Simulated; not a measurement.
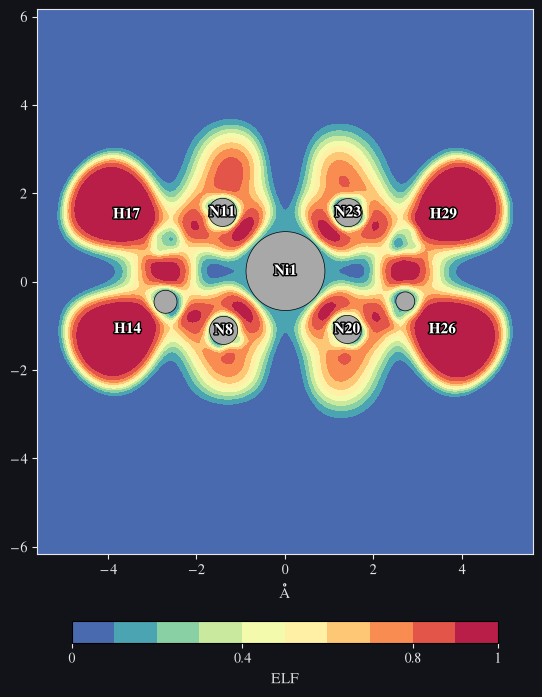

Figure. C₄H₁₆N₄Ni···H₂O···H₂O (charge +2). Electron localisation function on the plane of atoms N20, Ni1 and N23. Grey discs cover the atomic cores.

Geometry: PBE-D4/def2-SVP.

The calculation used RKS PBE0-D4/def2-TZVP.

```yaml
atoms:
  - { symbol: Ni, position_ang: [-0.3218, 0.1922, -0.6683] }
  - { symbol: O, position_ang: [0.3835, -0.4432, 3.3897] }
  - { symbol: H, position_ang: [0.6394, 0.2585, 4.0244] }
  - { symbol: H, position_ang: [0.0979, -1.1819, 3.9671] }
  - { symbol: O, position_ang: [2.1259, -1.0564, 1.3394] }
  - { symbol: H, position_ang: [1.7385, -0.8757, 2.2324] }
  - { symbol: H, position_ang: [2.9777, -1.5052, 1.5040] }
  - { symbol: N, position_ang: [-1.1873, 0.4476, 1.0482] }
  - { symbol: C, position_ang: [-1.3909, 1.9092, 1.2906] }
  - { symbol: C, position_ang: [-1.7261, 2.5453, -0.0427] }
  - { symbol: N, position_ang: [-0.6795, 2.0774, -1.0065] }
  - { symbol: H, position_ang: [-2.1089, -0.0230, 1.0243] }
  - { symbol: H, position_ang: [-0.6756, 0.0380, 1.8656] }
  - { symbol: H, position_ang: [-2.1812, 2.0930, 2.0470] }
  - { symbol: H, position_ang: [-0.4433, 2.3218, 1.6940] }
  - { symbol: H, position_ang: [-2.7118, 2.1984, -0.4142] }
  - { symbol: H, position_ang: [-1.7625, 3.6525, 0.0163] }
  - { symbol: H, position_ang: [0.1900, 2.6206, -0.8555] }
  - { symbol: H, position_ang: [-0.9708, 2.3027, -1.9721] }
  - { symbol: N, position_ang: [0.0685, -1.6569, -0.3065] }
  - { symbol: C, position_ang: [0.4795, -2.3548, -1.5570] }
  - { symbol: C, position_ang: [1.3253, -1.3638, -2.3301] }
  - { symbol: N, position_ang: [0.5268, -0.0961, -2.3911] }
  - { symbol: H, position_ang: [0.8984, -1.5987, 0.3667] }
  - { symbol: H, position_ang: [-0.6773, -2.1887, 0.1681] }
  - { symbol: H, position_ang: [1.0384, -3.2878, -1.3347] }
  - { symbol: H, position_ang: [-0.4255, -2.6412, -2.1323] }
  - { symbol: H, position_ang: [2.2663, -1.1417, -1.7877] }
  - { symbol: H, position_ang: [1.5902, -1.7264, -3.3442] }
  - { symbol: H, position_ang: [-0.2102, -0.1940, -3.1132] }
  - { symbol: H, position_ang: [1.1263, 0.6782, -2.7215] }
```

What do the fields say about this system?

Answer. Atoms in the plane: Ni, N and H. Ni–N (1.92 Å): the ELF peaks at about 0.95 in the valence shell of N, 0.7 Å from its nucleus, and is about 0.35 at the midpoint.

Run time: the PBE0-D4/def2-TZVP single point behind this (31 atoms in its input) needed 4.6 s (wall time) on one NVIDIA H100 GPU, with 2 threads of AMD EPYC 7R13. Launch command: `dft run in.yaml --threads 2 --pin off --events-out ev --progress --plain --max-ram 22528MiB --backend cuda --devices 0, --max-vram 18GiB`. The host and GPU were shared, so the time is rough. The program was a development build.
